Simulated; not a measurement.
GeH$_{2}$F$_{2}$: several calculations on one system

## 1. Relaxation

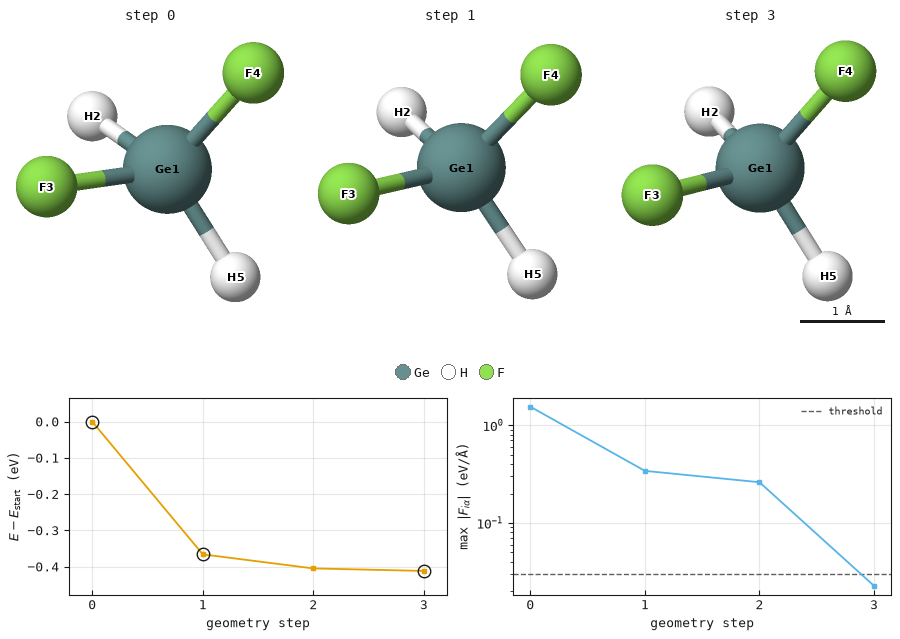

Frames of a relaxation of GeH₂F₂, marked on the history of the run. The picture is a ball-and-stick view, seen at a tilt.

The run was meant to prepare an end point of a later path (reaction) calculation, from a guessed geometry; whether the relaxed structure still is that end point isn't judged here.

These are results of RKS B3LYP/def2-SVP, not measurements. Settings: no spin polarisation; force threshold 0.03 eV/Å; at most 50 steps.

> What happens along the run?

The atom that moves furthest after the best rigid fit is H2 (0.28 Å). By element the largest moves are H 0.28 Å, F 0.27 Å, Ge 0.09 Å. Among the contacts that change: Ge1–F3 1.701 → 1.737 Å, Ge1–H2 1.524 → 1.532 Å. Among the angles between lasting bonds that change: H2–Ge1–F3 84.7° → 107.8°, H2–Ge1–H5 126.6° → 119.2°, H2–Ge1–F4 113.0° → 107.9°. After 3 geometry steps the energy has fallen by 0.412 eV. Largest force component: 1.5 eV/Å at the start, 0.023 eV/Å at the end. The run took 10 s on 1 thread of Arm Neoverse V1 (shared host), peak memory 0.13 GiB. From step 0 to 1: H and F atoms move most (0.20 Å), energy −0.366 eV. From step 1 to 3: H2 moves most (0.10 Å), energy −0.046 eV.

```json
{"step": "0", "E − E(0), eV": "0.0000", "largest force component, eV/Å": "1.5469"}
{"step": "1", "E − E(0), eV": "-0.3660", "largest force component, eV/Å": "0.3413"}
{"step": "2", "E − E(0), eV": "-0.4048", "largest force component, eV/Å": "0.2612"}
{"step": "3", "E − E(0), eV": "-0.4118", "largest force component, eV/Å": "0.0227"}
```

## 2. Relaxation

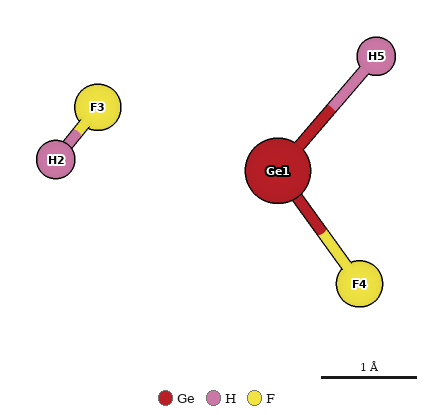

GeH₂F₂, before the relaxation. The picture is a ball-and-stick view, seen at a tilt.

The run was meant to prepare an end point of a later path (reaction) calculation, from a guessed geometry; whether the relaxed structure still is that end point isn't judged here.

The calculation used RKS B3LYP/def2-SVP.

Input
```yaml
crystal:
  periodic: [false, false, false]
  atoms:
    - { symbol: Ge, position_ang: [-0.80243, -0.133179, 0.23639] }
    - { symbol: H, position_ang: [1.575768, 0.220378, 1.577266] }
    - { symbol: F, position_ang: [2.0058, -0.103513, 0.822712] }
    - { symbol: F, position_ang: [-0.75366, 1.312996, -0.774956] }
    - { symbol: H, position_ang: [-0.770778, -1.190582, -0.973511] }
basis:
  gaussian: { orbitals: def2-SVP }
hamiltonian:
  xc: b3lyp
relax:
  f_tol: 0.03
  max_steps: 50
output:
  orbitals: {}
```

Launched with:
```bash
dft run input.yaml --threads 1 --pin off --max-ram 2048MiB --backend cpu --events-out ev --progress --plain --runs-dir out
```

Question: Predict the outcome.

Answer: The largest move after the best rigid fit is that of H2, 1.16 Å. By element the largest moves are H 1.16 Å, F 0.93 Å, Ge 0.27 Å. Among the contacts that change: Ge1–F3 2.869 → 2.314 Å, Ge1–H2 2.753 → 2.284 Å, Ge1–F4 1.765 → 1.849 Å, H2–F3 0.927 → 0.964 Å. Among the angles between lasting bonds that change: F4–Ge1–H5 96.2° → 93.9°. Over 18 accepted moves (20 points after the start) the energy falls by 9.26 kcal/mol. Largest force component: 0.22 eV/Å at the start, 0.017 eV/Å at the end. The line search rejected the trial steps at points 4, 17 of the run, counted from 0.

Step by step:

| step | E − E(0), kcal/mol | largest force component, eV/Å | note |
| --- | --- | --- | --- |
| 0 | 0.00 | 0.2187 |  |
| 1 | -0.23 | 1.9103 |  |
| 2 | -1.85 | 0.6656 |  |
| 3 | -2.03 | 1.1852 |  |
| 4 | -1.39 | 1.5623 | rejected |
| 5 | -2.86 | 0.2947 |  |
| 6 | -3.06 | 0.3039 |  |
| 7 | -3.16 | 0.3626 |  |
| 8 | -4.23 | 0.3064 |  |
| 9 | -4.35 | 0.9953 |  |
| 10 | -4.57 | 0.9095 |  |
| 11 | -4.99 | 0.7612 |  |
| 12 | -6.34 | 0.2207 |  |
| 13 | -7.71 | 0.8765 |  |
| 14 | -8.36 | 0.3684 |  |
| 15 | -8.50 | 0.3397 |  |
| 16 | -8.97 | 0.4730 |  |
| 17 | -8.96 | 0.4205 | rejected |
| 18 | -9.22 | 0.0833 |  |
| 19 | -9.26 | 0.0368 |  |
| 20 | -9.26 | 0.0167 |  |

Final geometry:

```xyz
5

Ge   -0.8610   -0.3265    0.4130
H     1.2294    0.5860    0.5270
F     1.3737   -0.2383    1.0053
F    -0.0641    1.2407   -0.1602
H    -0.4234   -1.1558   -0.8972
```

The end point in the same view:

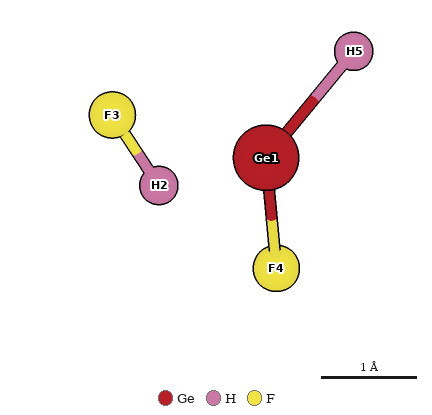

Limits of the set-up: the start holds two separate molecules, 2.8 Å apart at their closest, whose relative position is a soft coordinate and is computed without a dispersion correction.

## 3. Path

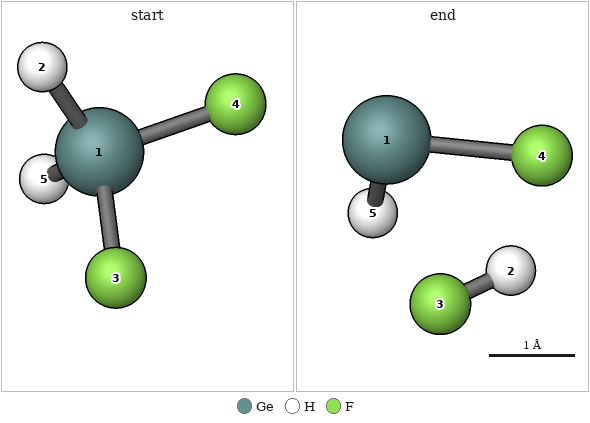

The two relaxed end points of a path for GeH2F2. A ball-and-stick model, seen from a free direction.

Theory: RKS B3LYP/def2-SVP.

Run with 7 movable images; climbing image; force threshold 0.05 eV/Å; iteration limit 60.

Start:
```xyz
5

Ge    0.2030   -0.0567    0.2401
H     0.2107    0.0639    1.7677
F     1.8512   -0.0130   -0.3055
F    -0.5334    1.3782   -0.4041
H    -0.4767   -1.2663   -0.4103
```

End:
```xyz
5

Ge   -0.6231   -0.6437    0.6321
H     1.1242    0.7996    0.3508
F     1.5974    0.0058    0.6247
F    -0.4326    1.1313    0.1502
H    -0.4112   -1.1870   -0.8698
```

Predict the minimum-energy path and its barrier.

Answer. Forward barrier 59.3 kcal/mol, backward barrier 30.0 kcal/mol, with image 3 at the top; the reaction energy is +29.3 kcal/mol. Breaking: Ge1–F3 (1.74 → 2.00 at the top → 2.31 Å), Ge1–H2 (1.53 → 1.64 at the top → 2.28 Å). Forming: H2–F3 (2.64 → 1.30 at the top → 0.96 Å). The band is converged. At the top, the vibrational analysis gives one imaginary mode (1303i cm⁻¹), as a transition state must have.

Energies of the converged images:

```csv
image,path (Å),E (kcal/mol)
0,0.00,0.0
1,0.42,7.9
2,0.85,35.6
3,1.27,59.3
4,1.79,39.8
5,2.31,36.0
6,2.83,35.0
7,3.35,32.2
8,3.87,29.3
```

The geometry at the top of the path:

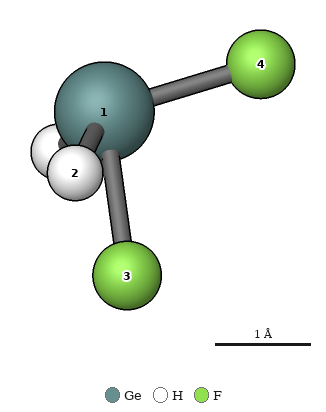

Cost: 3.3 min on 1 thread of Arm Neoverse V1, with other jobs on the host, peak memory 0.14 GiB.
